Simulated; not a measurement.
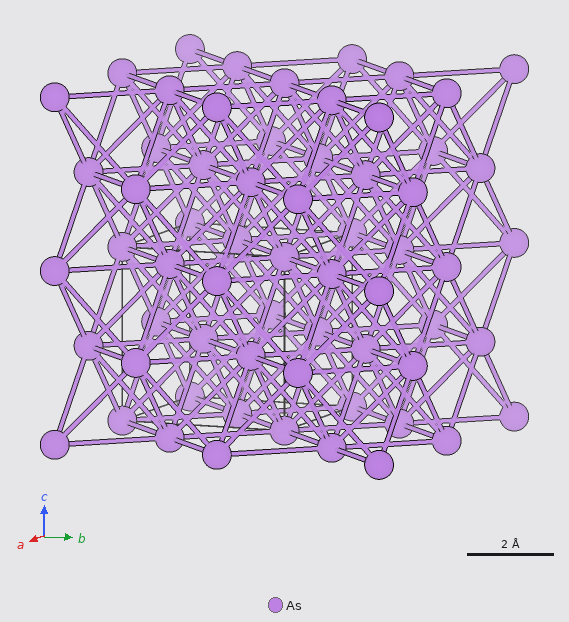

Figure 1. The structure as given in the input (ball-and-stick view of the cell 4 times as large as that of the calculation, set on its symmetry axes, repeated 2 × 2 × 2, seen slightly off an axis). Near neighbours in the crystal (not all of them lie inside the picture): As has 12 As at 2.92 Å.

Single-point calculation of As

As (Fm-3m, 1 atom in the cell), computed with DFT, PBE, PAW with the program's default frozen-core files, scalar-relativistic, no spin polarisation.

Its volume is 0.91 times that of the source entry. It belongs to a series of runs on one base structure; here: volume scaled by 0.908, to set the pressure.

### The input
```yaml
crystal:
  lattice:
    - [0.0, 2.0630679384, 2.0630679384]
    - [2.0630679384, 0.0, 2.0630679384]
    - [2.0630679384, 2.0630679384, 0.0]
  atoms:
    - { symbol: As, position: [0.0, 0.0, 0.0] }
kpoints:
  mp_grid: { grid: [16, 16, 16] }
scf:
  occupations: { method: fermi_dirac, width: 0.08 }
hamiltonian:
  xc: pbe
  pseudopotentials: { kind: paw }
output:
  forces: true
  stress: true
  eigenvalues: true
  write_density: true
  write_potential: true
  elf: true
  volumetric_format: npy
```

Run on 1 thread of Intel Xeon (Granite Rapids), 64 GiB of memory available, shared host.

Launch command:
```bash
dft run input.yaml --threads 1 --pin off --max-ram 3584MiB --backend cpu --events-out ev --progress --plain --runs-dir out
```

### Log
```
Engine: dft, x86_64-unknown-linux-gnu
Pseudopotentials: kind: paw
Pseudopotential: As, paw, valence charge 15, recommended cutoff 420 eV (normal), As.paw
Functional definition: PBE
  parameter kappa = 0.804
  parameter beta = 0.06672455060314922
  exchange = pbe_x(kappa = kappa, mu = beta*pi^2/3)
  correlation = pbe_c(beta = beta)
Crystal: 1 atoms, lattice volume = 17.562 Å³
Basis set: ecut = 420 eV, 331 PW (Γ), exchange–correlation on 40×40×40 points (8 copies of the dense FFT grid, shifted against one another)
Bands: 12, of which v1, the nominal top of the filled ones, is band 8 counted from 1 (7 counted from 0)
Symmetry: 48 space group operations
Space group: Fm-3m (ITA 225), of the structure as read, at distance tolerance 2.6e-5 Å
k-points: 145 of 4096
Non-local potential: As, projectors of the file, l = 0: 2, l = 1: 2, l = 2: 3, l = 3: 1
PAW form: soft (Blöchl's): semilocal exchange-correlation on the pseudo side does not see the compensation charge
PAW one-centre angular grid: As, 590 points (default); XC on 64 Gauss nodes
Initial density: superposition of atomic densities (neutral atoms: chi_scale 0, normalization atom), corrected by the library's trained network
Initial wavefunctions: pseudopotential atomic-orbital guess
Functional: x = pbe(κ = 0.804, μ = 0.2195149727645171), c = pbe(β = 0.06672455060314922)
SCF iter   1: F=—  HF=-4855.544861 eV  |F-HF|=—  |Δ(HF+E_count)|=         —  Δρ=1.64e-3  dr2=1.86e-4  ethr=1.77e-3  ⟨swp⟩=5.1  Hψ=10303  notcnv=0
preconditioner: auto → none  [metal: Δε(μ)=0.021 eV  Ē_g=15.631 eV  σ=0.080 eV  W_gap=0.07  n_scr=8 (ndim 8)  ℏωp=19.8 eV  f_vac=0.000  D(μ)=0.66/eV (n_scr^D=0)  sad-step TF]
SCF iter   2: F=—  HF=-4855.545038 eV  |F-HF|=—  |Δ(HF+E_count)|=   1.77e-4  Δρ=9.53e-4  dr2=7.47e-5  ethr=1.24e-6  ⟨swp⟩=2.2  Hψ=3892  notcnv=0
SCF iter   3: F=—  HF=-4855.545136 eV  |F-HF|=—  |Δ(HF+E_count)|=   9.81e-5  Δρ=3.79e-4  dr2=1.15e-5  ethr=4.98e-7  ⟨swp⟩=3.0  Hψ=2775  notcnv=0
SCF iter   4: F=—  HF=-4855.545153 eV  |F-HF|=—  |Δ(HF+E_count)|=   1.70e-5  Δρ=4.44e-5  dr2=3.24e-7  ethr=7.64e-8  ⟨swp⟩=2.0  Hψ=2036  notcnv=0
iter 5 did not close the SCF: its close was put off for the readings that it lacked (scf_convergence_deferred on its scf_iter line)
SCF iter   5: F=-4855.545152 eV  HF=-4855.545152 eV  |F-HF|=6.16e-8  |Δ(HF+E_count)|=   3.96e-7  Δρ=1.66e-5  dr2=4.00e-8  ethr=2.16e-9  ⟨swp⟩=2.0  Hψ=2761  notcnv=0
SCF iter   6: F=-4855.545152 eV  HF=-4855.545152 eV  |F-HF|=2.30e-9  |Δ(HF+E_count)|=   2.35e-8  Δρ=1.98e-6  dr2=7.17e-10  ethr=2.67e-10  ⟨swp⟩=4.9  Hψ=8990  notcnv=0
SCF 1 converged in 6 iterations: F = -4855.545152 eV  dr2 = 7.17e-10
  greatest PAW one-centre occupation: 0.999 electrons in one spin orbital (limit 2), on the As atom at site 0 (counted from 0), in its partial waves of l = 2
```

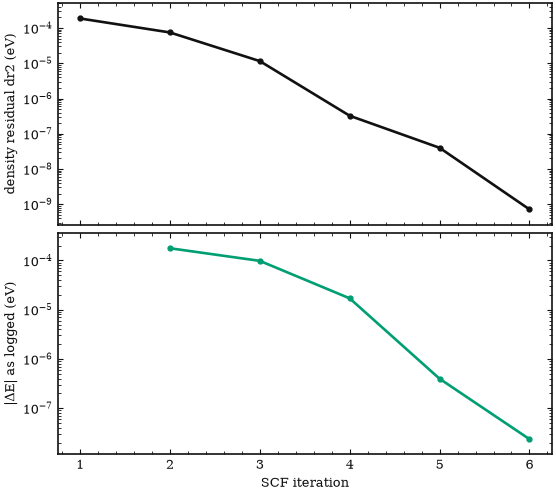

Figure 2. Convergence of the self-consistent field: density residual dr2 and size of the energy change against the SCF iteration. The residual falls at every step.

```
SCF converged after 6 iterations
Free energy (F): -4855.545152 eV
Harris-Foulkes:  -4855.545152 eV  (|F-HF|=2.30e-9)
Internal energy: -4855.531579 eV  (E = F + TS)
E sigma→0 (E₀):  -4855.538366 eV
Entropy (-TS):   -0.013573 eV (-13.573 meV/atom)
Fermi energy:    13.984552 eV
--- Per-component energies (eV) ---
  E_band       = -185.353244
  E_kinetic    = 103.375354
  E_local      = -1376.261146  (includes V_loc(G=0)·N_el)
  E_nonlocal   = -670.998818
  E_hartree    = 802.390700
  E_xc         = -79.983135
  E_vxc        = -80.209668  (∫ρ·V_xc dr)
  E_paw        = -1833.994167  (= ΣΔE_a)
  E_vpaw       = 233.958201  (= ΣTr[D̂ρ^β])
  E_aug_tail   = 0.000010  (compensation charges beyond the density's cutoff)
  E_ewald      = -1800.060376
  E_smearing   = -0.013573  (= −TS)
  E_closure    = 0.000000  (closes the sum)
  Σ components = -4855.545152   (vs F -4855.545152, Δ=0.00e0)
--- Forces (eV/Å), atoms counted from 1 ---
  atom   1  As    -0.00000000    -0.00000000     0.00000000
  max |Σ_I F_I| component: 8.63e-32 eV/Å
--- Stress (GPa, compression-positive) ---
        9.282497       0.000000      -0.000000
       -0.000000       9.282497      -0.000000
       -0.000000       0.000000       9.282497
  P = ⅓ Tr σ = 9.2825 GPa (92.825 kbar)
--- Band table (eV; the first three rows and the last of 145) ---
  k-point 0: bands = ["-22.3197", "-22.3197", "-22.3197", "-22.2959", "-22.2959", "-1.9167", "20.4219", "20.4219", "20.4219", "26.9175", "26.9175", "26.9175"]
  k-point 1: bands = ["-22.3195", "-22.3186", "-22.3186", "-22.2959", "-22.2959", "-1.8177", "19.5522", "20.2964", "20.2964", "26.4060", "27.1533", "27.1533"]
  k-point 2: bands = ["-22.3189", "-22.3161", "-22.3161", "-22.2954", "-22.2954", "-1.5213", "17.5937", "19.9810", "19.9810", "25.7542", "27.7080", "27.7080"]
  k-point 144: bands = ["-22.3119", "-22.3050", "-22.3050", "-22.2852", "-22.2641", "5.5575", "9.9974", "9.9974", "11.9747", "25.5733", "28.2361", "28.2361"]
```

### File rho_z.tsv
```
# z_ang	rho[e/angstrom^3]
# format = dft-planar-average/11
# lattice	0.000000000	2.063067938	2.063067938
# lattice	2.063067938	0.000000000	2.063067938
# lattice	2.063067938	2.063067938	0.000000000
# sites	1
# site	33	0.000000000	0.000000000	0.000000000
0.000000	2.360918e0
0.145881	2.166788e0
0.291762	1.690254e0
0.437643	1.155813e0
0.583524	7.363156e-1
0.729405	4.769787e-1
0.875286	3.382745e-1
1.021167	2.662740e-1
1.167047	2.265339e-1
1.312928	2.047635e-1
1.458809	1.975610e-1
1.604690	2.047635e-1
1.750571	2.265339e-1
1.896452	2.662740e-1
2.042333	3.382745e-1
2.188214	4.769787e-1
2.334095	7.363156e-1
2.479976	1.155813e0
2.625857	1.690254e0
2.771738	2.166788e0
```

### File v_z.tsv
```
# z_ang	v_es[eV]	v_tot[eV]
# format = dft-planar-average/11
# xc	pbe
# density_cutoff_ev	1680
# datasets	As=:simpson_from_first_knot:soft
# lattice	0.000000000	2.063067938	2.063067938
# lattice	2.063067938	0.000000000	2.063067938
# lattice	2.063067938	2.063067938	0.000000000
# sites	1
# site	33	0.000000000	0.000000000	0.000000000
0.000000	9.148764e0	-3.919926e0
0.145881	8.977484e0	-4.008484e0
0.291762	8.552337e0	-4.182928e0
0.437643	8.113347e0	-4.204630e0
0.583524	7.984697e0	-3.780491e0
0.729405	8.458677e0	-2.702199e0
0.875286	9.632604e0	-9.663722e-1
1.021167	1.125547e1	1.142816e0
1.167047	1.277912e1	3.064253e0
1.312928	1.371256e1	4.256831e0
1.458809	1.398531e1	4.616174e0
1.604690	1.371256e1	4.256831e0
1.750571	1.277912e1	3.064253e0
1.896452	1.125547e1	1.142816e0
2.042333	9.632604e0	-9.663722e-1
2.188214	8.458677e0	-2.702199e0
2.334095	7.984697e0	-3.780491e0
2.479976	8.113347e0	-4.204630e0
2.625857	8.552337e0	-4.182928e0
2.771738	8.977484e0	-4.008484e0
```

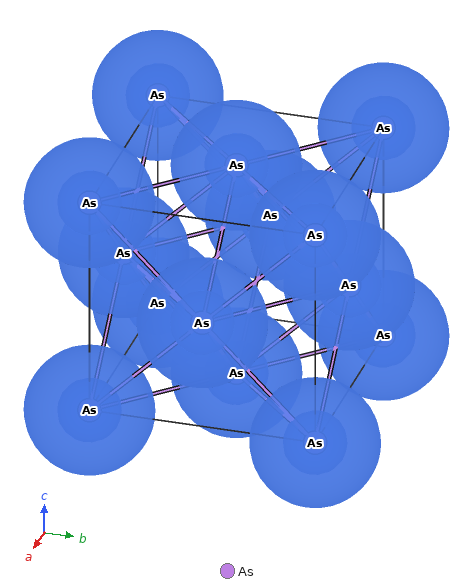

Figure 3. Isosurface of the ELF at 0.5 (blue), seen at an oblique angle. Core shells and regions of very low density are left out. Sticks mark near contacts. The outline is the cell set on symmetry axes. Profiles from the grid: As–As (2.92 Å): the ELF peaks at about 0.65 between the atoms. Core electrons are frozen (PAW), so the fields are smoothed inside the atomic spheres.

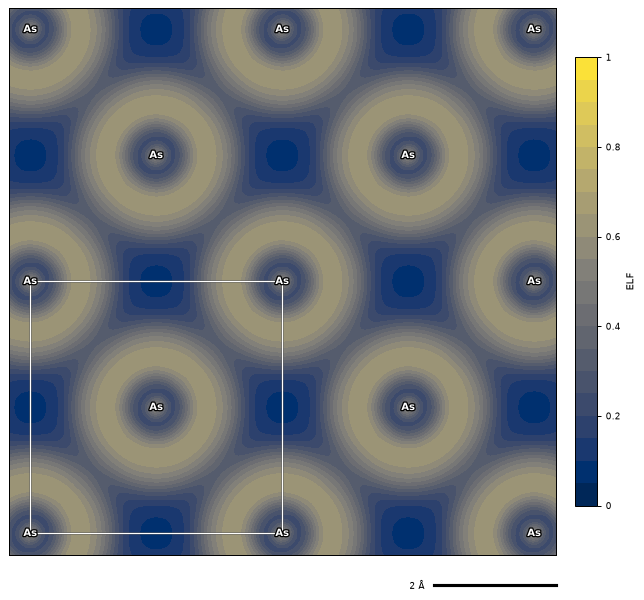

Figure 4. ELF on the (100) plane of the conventional cell. As–As (2.92 Å): the ELF peaks at about 0.65 between the atoms.

### Summary

- outcome: converged
- space group (tolerance 0.01 Å): Fm-3m (225)
- electrons treated: 15
- free energy: −4855.5452 eV
- Fermi energy: 13.985 eV
- pressure: 9.28 GPa
- largest force (length of the vector): under 0.001 eV/Å
- wall time: 1.2 s
- peak memory: 0.36 GiB

### Remarks

The cell is under a pressure of 9.3 GPa at this level, so it is not at its equilibrium volume.
